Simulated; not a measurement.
**C3H5AlO: density, localisation and related maps**

The calculation's input:

```
crystal:
  periodic: [false, false, false]
  atoms:
    - {symbol: C, position_ang: [-0.860753, -1.988600, 1.580069]}
    - {symbol: C, position_ang: [-0.315505, -1.082880, 0.786656]}
    - {symbol: O, position_ang: [0.961860, -1.150488, 0.172572]}
    - {symbol: Al, position_ang: [0.203805, 0.334757, -0.283150]}
    - {symbol: C, position_ang: [0.520329, 1.908332, -1.352583]}
    - {symbol: H, position_ang: [-0.335575, -2.905725, 1.831950]}
    - {symbol: H, position_ang: [-1.847650, -1.825306, 1.992110]}
    - {symbol: H, position_ang: [-0.047939, 2.765693, -0.986315]}
    - {symbol: H, position_ang: [0.222539, 1.726354, -2.389000]}
    - {symbol: H, position_ang: [1.581989, 2.166864, -1.349408]}
basis:
  gaussian: {orbitals: def2-TZVPP}
hamiltonian: {xc: pbe0, dispersion: d4}
output: {orbitals: {seedname: orbitals}}
```

Launched as:

```sh
dft run in.yaml --threads 2 --pin off --events-out ev --progress --plain --max-ram 4352MiB
```

Geometry: PBE0-D4/def2-TZVP.

All numbers below come from an electronic-structure code, RKS PBE0-D4/def2-TZVPP.

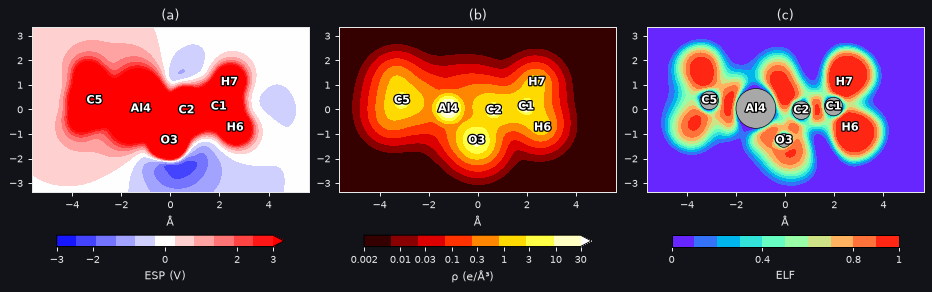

Figure 1. (a) electrostatic potential; (b) total electron density; (c) electron localisation function on the plane of atoms H6, C1 and H7. Grey discs cover the atomic cores in the ELF map.

**Interpret the plot.**

The section cuts through C, O, Al and H sites.
C–C (1.32 Å): ρ is about 2.4 e/Å³ halfway; the ELF peaks at about 0.90 between the atoms (a short, multiple covalent bond).
C–O (1.42 Å): the density is about 2 e/Å³ at the midpoint, with its minimum of 1.8 e/Å³ about 0.5 Å from C; the ELF peaks at about 0.85 between the atoms; a shared but strongly polarised pair.
Al–O (1.73 Å): ρ is about 0.86 e/Å³ halfway; the ELF peaks at about 0.85 in the valence shell of O, 0.6 Å from its nucleus, and is about 0.40 at the midpoint.
C–Al (1.85 Å): ρ is about 0.7 e/Å³ halfway; the ELF peaks at about 0.75 in the valence shell of C, 0.6 Å from its nucleus, and is about 0.45 at the midpoint.
C–H (1.08 Å): ρ at the midpoint is about 2 e/Å³; the ELF climbs to about 1 towards the hydrogen, as it does in any bond to H (an ordinary covalent bond to hydrogen).
The ELF also peaks beside O3, away from the bonds: lone-pair regions.
In this plane, outside the dense part of the molecule, the potential is most negative (−2.3 V) near O3.

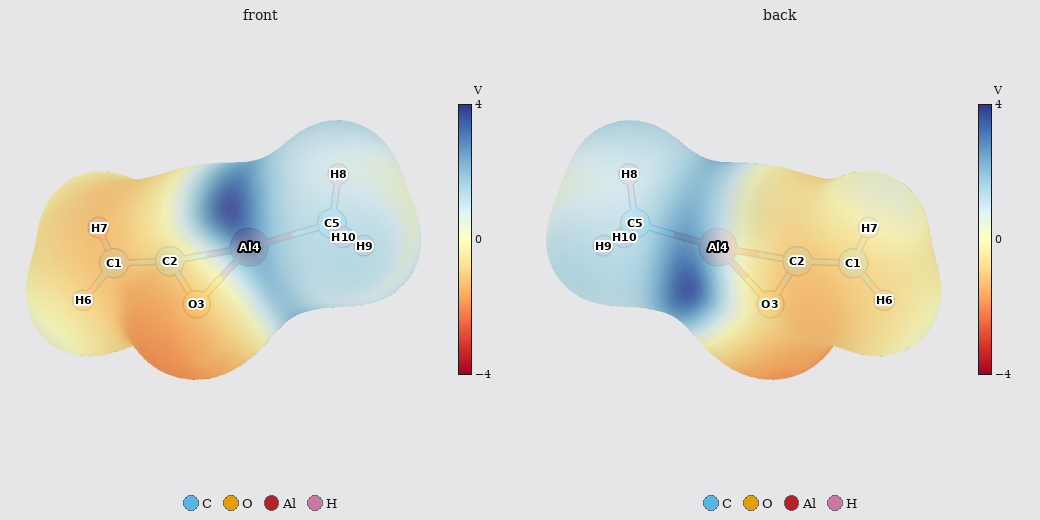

Figure 2. The electrostatic potential painted on the density surface at 0.002 e/bohr³, seen from the front and from behind; red is negative and blue positive.

**Where is the surface potential most negative and most positive?**

The most negative region (about −1.9 V) lies over O3, the most positive (about +3.6 V) over Al4. O3 is a likely acceptor of a hydrogen bond.

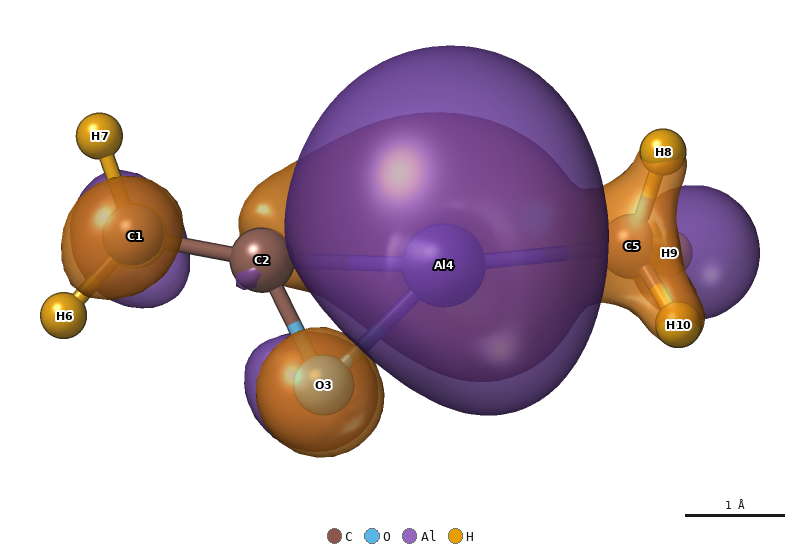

Figure 3. The LUMO at ±0.08 Å⁻³ᐟ² (orange and purple are the two phases), seen across its widest extent.

**Where does this orbital lie, and at what energy?**

Its weight (Hirshfeld) is mainly on Al4 (about 65 %), O3 (about 10 %), C5 (about 10 %) and C2 (about 5 %). Its energy is −0.87 eV.

Time and hardware: the PBE0-D4/def2-TZVPP single point behind this (10 atoms in its input) took 2.9 s on 2 threads of Intel Xeon 6975P-C. The host was shared, so the time is rough. The program was a development build.
